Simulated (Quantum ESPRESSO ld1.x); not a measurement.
Atomic calculation, with input and output: Es

System: Es, configuration typed as [Rn] 5f11 7s2.
Method: radial all-electron Kohn-Sham run of Quantum ESPRESSO ld1.x with rel=1, lsd=1, dft='PW' as typed.

Input file:
```
 &input
    zed=99.0,
    iswitch=1,
    rel=1,
    lsd=1,
    dft='PW',
    config='[Rn] 5f11 7s2',
    dx=0.06,
    prefix='ld1',
    max_out_wfc=37,
    file_charge='ld1.rho',
 /
```

Launched with:
```bash
OMP_NUM_THREADS=1 ld1.x < ld1.in > ld1.out
```

The program's output:
```
     Program LD1 v.7.5 starts

     --------------------------- All-electron run ----------------------------

     scalar relativistic calculation

     atomic number is 99.00
     dft =PW   lsd =1 sic =0 latt =0  beta=0.20 tr2=1.0E-14
     Exchange-correlation= PW
                           (   1   4   0   0   0   0   0)
     mesh = 287 r(mesh) =  96.05108 a.u. xmin = -8.00 dx = 0.06000
     1 Ry =  13.60569312 eV, c = 137.03599908

     n l     nl                  e(Ry)          e(Ha)          e(eV)
     1 0     1S 1( 1.00)    -10236.4864     -5118.2432   -139274.4922
     2 0     2S 1( 1.00)     -1969.8424      -984.9212    -26801.0707
     2 1     2P 1( 3.00)     -1587.3069      -793.6535    -21596.4107
     3 0     3S 1( 1.00)      -508.6597      -254.3298     -6920.6672
     3 1     3P 1( 3.00)      -404.4034      -202.2017     -5502.1888
     4 0     4S 1( 1.00)      -134.8614       -67.4307     -1834.8822
     4 1     4P 1( 3.00)      -100.9540       -50.4770     -1373.5493
     3 2     3D 1( 5.00)      -324.7489      -162.3745     -4418.4342
     5 0     5S 1( 1.00)       -30.9046       -15.4523      -420.4789
     5 1     5P 1( 3.00)       -20.0483       -10.0242      -272.7712
     4 2     4D 1( 5.00)       -70.6412       -35.3206      -961.1231
     6 0     6S 1( 1.00)        -4.3467        -2.1733       -59.1396
     5 2     5D 1( 5.00)        -9.7199        -4.8599      -132.2454
     4 3     4F 1( 7.00)       -39.7691       -19.8845      -541.0861
     6 1     6P 1( 3.00)        -1.8543        -0.9271       -25.2285
     5 3     5F 1( 7.00)        -0.3967        -0.1983        -5.3968
     7 0     7S 1( 1.00)        -0.3146        -0.1573        -4.2806
     1 0     1S 2( 1.00)    -10236.4864     -5118.2432   -139274.4925
     2 0     2S 2( 1.00)     -1969.8405      -984.9203    -26801.0456
     2 1     2P 2( 3.00)     -1587.3051      -793.6526    -21596.3861
     3 0     3S 2( 1.00)      -508.6309      -254.3154     -6920.2758
     3 1     3P 2( 3.00)      -404.3732      -202.1866     -5501.7775
     4 0     4S 2( 1.00)      -134.8400       -67.4200     -1834.5920
     4 1     4P 2( 3.00)      -100.9342       -50.4671     -1373.2800
     3 2     3D 2( 5.00)      -324.7242      -162.3621     -4418.0980
     5 0     5S 2( 1.00)       -30.8154       -15.4077      -419.2646
     5 1     5P 2( 3.00)       -19.9384        -9.9692      -271.2760
     4 2     4D 2( 5.00)       -70.6194       -35.3097      -960.8261
     6 0     6S 2( 1.00)        -4.2388        -2.1194       -57.6722
     5 2     5D 2( 5.00)        -9.5953        -4.7977      -130.5512
     4 3     4F 2( 7.00)       -39.7388       -19.8694      -540.6745
     6 1     6P 2( 3.00)        -1.7786        -0.8893       -24.1997
     5 3     5F 2( 4.00)        -0.2814        -0.1407        -3.8284
     7 0     7S 2( 1.00)        -0.3049        -0.1525        -4.1484

     final scf error:  7.1E-16 reached in  32 iterations

     Etot =  -67629.534371 Ry,  -33814.767185 Ha, -920146.690700 eV
     Total magnetization:    3.00 Bohr mag.

     Ekin =   82591.404543 Ry,   41295.702272 Ha, 1123713.304811 eV
     Encl = -174078.014504 Ry,  -87039.007252 Ha,-2368452.044797 eV
     Eh   =   24905.870005 Ry,   12452.935002 Ha,  338861.624248 eV
     Exc  =   -1048.794415 Ry,    -524.397208 Ha,  -14269.574963 eV

     normalization and overlap integrals

     s(1S/1S) =  1.000000  <r> =   0.0122  <r2> =    0.0002  r(max) =   0.0069
     s(1S/2S) = -0.065478
     s(1S/3S) = -0.028414
     s(1S/4S) = -0.014586
     s(1S/5S) = -0.007582
     s(1S/6S) = -0.003379
     s(1S/7S) = -0.000964
     s(2S/2S) =  1.000000  <r> =   0.0511  <r2> =    0.0031  r(max) =   0.0418
     s(2S/3S) = -0.019026
     s(2S/4S) = -0.009275
     s(2S/5S) = -0.004760
     s(2S/6S) = -0.002115
     s(2S/7S) = -0.000603
     s(2P/2P) =  1.000000  <r> =   0.0487  <r2> =    0.0029  r(max) =   0.0371
     s(2P/3P) = -0.013947
     s(2P/4P) = -0.006503
     s(2P/5P) = -0.003206
     s(2P/6P) = -0.001223
     s(3S/3S) =  1.000000  <r> =   0.1321  <r2> =    0.0200  r(max) =   0.1231
     s(3S/4S) = -0.006962
     s(3S/5S) = -0.003425
     s(3S/6S) = -0.001508
     s(3S/7S) = -0.000429
     s(3P/3P) =  1.000000  <r> =   0.1382  <r2> =    0.0222  r(max) =   0.1307
     s(3P/4P) = -0.005605
     s(3P/5P) = -0.002648
     s(3P/6P) = -0.001002
     s(4S/4S) =  1.000000  <r> =   0.2839  <r2> =    0.0909  r(max) =   0.2684
     s(4S/5S) = -0.002575
     s(4S/6S) = -0.001103
     s(4S/7S) = -0.000313
     s(4P/4P) =  1.000000  <r> =   0.3095  <r2> =    0.1087  r(max) =   0.3027
     s(4P/5P) = -0.002044
     s(4P/6P) = -0.000754
     s(3D/3D) =  1.000000  <r> =   0.1262  <r2> =    0.0186  r(max) =   0.1028
     s(3D/4D) = -0.004113
     s(3D/5D) = -0.001735
     s(5S/5S) =  1.000000  <r> =   0.5770  <r2> =    0.3721  r(max) =   0.5515
     s(5S/6S) = -0.000785
     s(5S/7S) = -0.000220
     s(5P/5P) =  1.000000  <r> =   0.6550  <r2> =    0.4815  r(max) =   0.6218
     s(5P/6P) = -0.000526
     s(4D/4D) =  1.000000  <r> =   0.3199  <r2> =    0.1176  r(max) =   0.3027
     s(4D/5D) = -0.001502
     s(6S/6S) =  1.000000  <r> =   1.2720  <r2> =    1.8101  r(max) =   1.1330
     s(6S/7S) = -0.000126
     s(5D/5D) =  1.000000  <r> =   0.7581  <r2> =    0.6528  r(max) =   0.7011
     s(4F/4F) =  1.000000  <r> =   0.3101  <r2> =    0.1118  r(max) =   0.2528
     s(4F/5F) = -0.000780
     s(6P/6P) =  1.000000  <r> =   1.6285  <r2> =    3.0018  r(max) =   1.4403
     s(5F/5F) =  1.000000  <r> =   1.1525  <r2> =    1.6702  r(max) =   0.8394
     s(7S/7S) =  1.000000  <r> =   3.8134  <r2> =   16.5698  r(max) =   3.1421
     s(1S/1S) =  1.000000  <r> =   0.0122  <r2> =    0.0002  r(max) =   0.0069
     s(1S/2S) = -0.065478
     s(1S/3S) = -0.028415
     s(1S/4S) = -0.014585
     s(1S/5S) = -0.007592
     s(1S/6S) = -0.003360
     s(1S/7S) = -0.000944
     s(2S/2S) =  1.000000  <r> =   0.0511  <r2> =    0.0031  r(max) =   0.0418
     s(2S/3S) = -0.019027
     s(2S/4S) = -0.009274
     s(2S/5S) = -0.004766
     s(2S/6S) = -0.002103
     s(2S/7S) = -0.000590
     s(2P/2P) =  1.000000  <r> =   0.0487  <r2> =    0.0029  r(max) =   0.0371
     s(2P/3P) = -0.013947
     s(2P/4P) = -0.006503
     s(2P/5P) = -0.003210
     s(2P/6P) = -0.001206
     s(3S/3S) =  1.000000  <r> =   0.1321  <r2> =    0.0200  r(max) =   0.1231
     s(3S/4S) = -0.006961
     s(3S/5S) = -0.003430
     s(3S/6S) = -0.001499
     s(3S/7S) = -0.000420
     s(3P/3P) =  1.000000  <r> =   0.1382  <r2> =    0.0222  r(max) =   0.1307
     s(3P/4P) = -0.005605
     s(3P/5P) = -0.002652
     s(3P/6P) = -0.000988
     s(4S/4S) =  1.000000  <r> =   0.2839  <r2> =    0.0909  r(max) =   0.2684
     s(4S/5S) = -0.002578
     s(4S/6S) = -0.001096
     s(4S/7S) = -0.000307
     s(4P/4P) =  1.000000  <r> =   0.3095  <r2> =    0.1087  r(max) =   0.3027
     s(4P/5P) = -0.002046
     s(4P/6P) = -0.000744
     s(3D/3D) =  1.000000  <r> =   0.1262  <r2> =    0.0186  r(max) =   0.1028
     s(3D/4D) = -0.004113
     s(3D/5D) = -0.001738
     s(5S/5S) =  1.000000  <r> =   0.5765  <r2> =    0.3715  r(max) =   0.5515
     s(5S/6S) = -0.000782
     s(5S/7S) = -0.000216
     s(5P/5P) =  1.000000  <r> =   0.6544  <r2> =    0.4807  r(max) =   0.6218
     s(5P/6P) = -0.000520
     s(4D/4D) =  1.000000  <r> =   0.3199  <r2> =    0.1176  r(max) =   0.3027
     s(4D/5D) = -0.001504
     s(6S/6S) =  1.000000  <r> =   1.2772  <r2> =    1.8257  r(max) =   1.1330
     s(6S/7S) = -0.000122
     s(5D/5D) =  1.000000  <r> =   0.7575  <r2> =    0.6520  r(max) =   0.7011
     s(4F/4F) =  1.000000  <r> =   0.3101  <r2> =    0.1117  r(max) =   0.2528
     s(4F/5F) = -0.000772
     s(6P/6P) =  1.000000  <r> =   1.6438  <r2> =    3.0619  r(max) =   1.4403
     s(5F/5F) =  1.000000  <r> =   1.1786  <r2> =    1.7779  r(max) =   0.8394
     s(7S/7S) =  1.000000  <r> =   3.8687  <r2> =   17.0562  r(max) =   3.1421

     ------------------------ End of All-electron run ------------------------
```

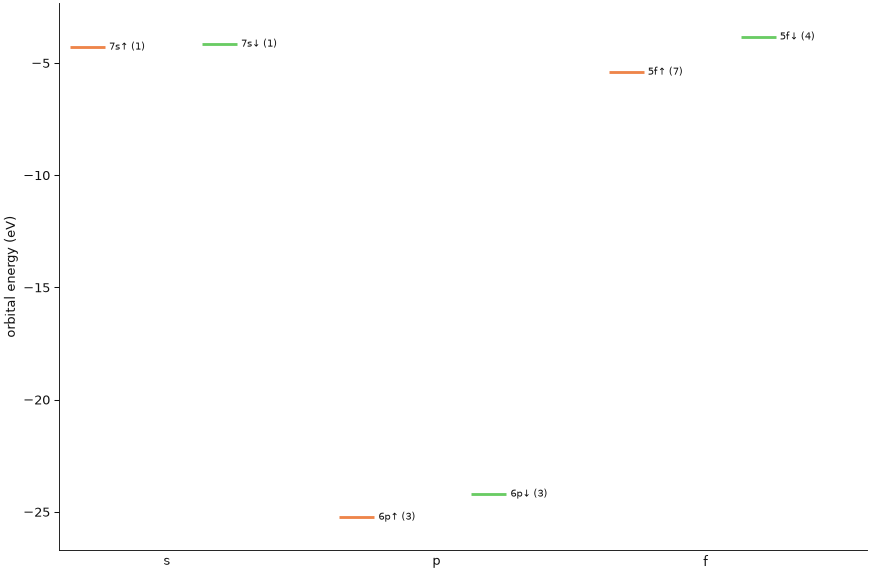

The outer levels are drawn by angular momentum (occupations in brackets, up spins at the left of each column and down spins at the right). They are the filled levels of this odd run. The highest occupied level is 5f down at −3.83 eV. From the top down the occupied levels run 5f down (−3.83 eV), 7s down (−4.15 eV), 7s up (−4.28 eV), 5f up (−5.40 eV), 6p down (−24.2 eV), 6p up (−25.2 eV).

Outcome:

```tsv
quantity	value
outcome	converged
total energy	−33814.7672 hartree
kinetic energy	41295.7023 hartree
electron–nucleus energy	−87039.0073 hartree
Hartree energy	12452.9350 hartree
exchange–correlation energy	−524.397208 hartree
SCF iterations	32
hardware	1 CPU thread, shared host
wall time	0.62 s
```

What is odd here:

This input holds a deliberate oddity: mesh too coarse. The program ran to the end. Its total energy differs from that of the same run with the usual input (−33814.67874 hartree) by −0.088 hartree, so this setting spoils the energy.

Hardware used for the timed run behind this: one thread of Intel Xeon at 2.6 GHz. The machine was shared with other jobs. The version of Quantum ESPRESSO was 7.5.
